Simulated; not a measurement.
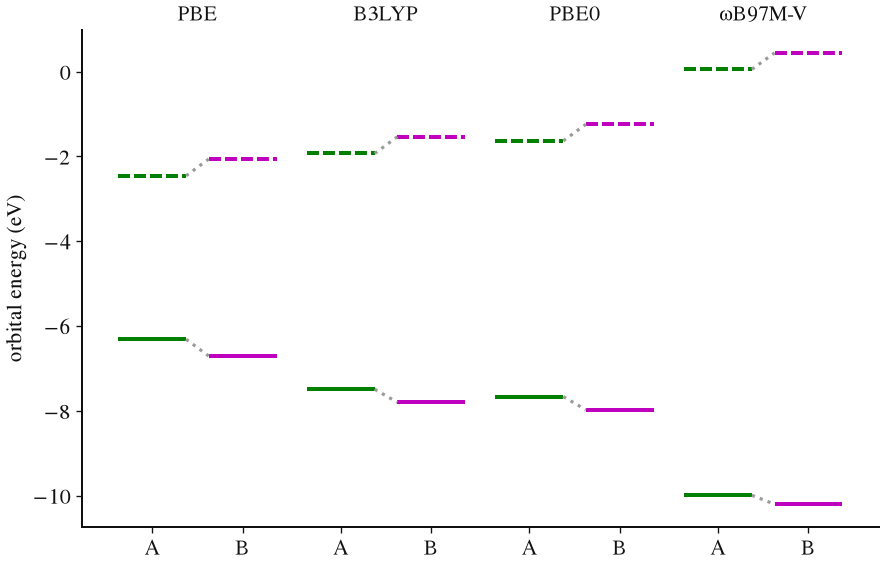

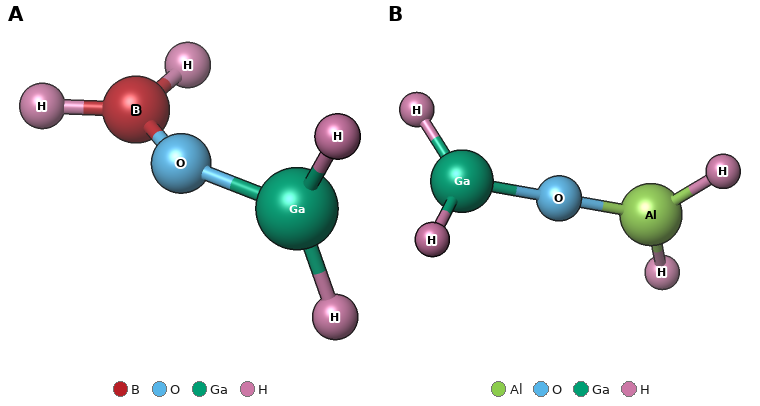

One change: A, GaBH₄O (SMILES B[O][GaH2]), becomes B, GaAlH₄O (SMILES [AlH2][O][GaH2]). BH₂ on O is replaced by AlH₂. HOMO (solid) and LUMO (dashed) computed in def2-TZVPP at PBE0-D4/def2-TZVP geometries, both minima by their frequencies, gas phase. Empty levels above zero depend strongly on the basis.

Question: What does the change do to HOMO and LUMO?

Answer: PBE: the HOMO falls by 0.39 eV, the LUMO rises by 0.39 eV, and the separation goes from 3.86 to 4.65 eV. B3LYP: the HOMO falls by 0.31 eV, the LUMO rises by 0.40 eV, and the separation goes from 5.56 to 6.26 eV. PBE0: the HOMO falls by 0.31 eV, the LUMO rises by 0.39 eV, and the separation goes from 6.03 to 6.73 eV. ωB97M-V: the HOMO falls by 0.21 eV, the LUMO rises by 0.39 eV, and the separation goes from 10.05 to 10.64 eV.

Question: Do the functionals agree on the effect?

Answer: They agree on the direction for both levels; the HOMO shift lies between −0.39 and −0.21 eV and the LUMO shift between 0.39 and 0.40 eV, while the separations themselves differ by up to 6.2 eV between functionals.
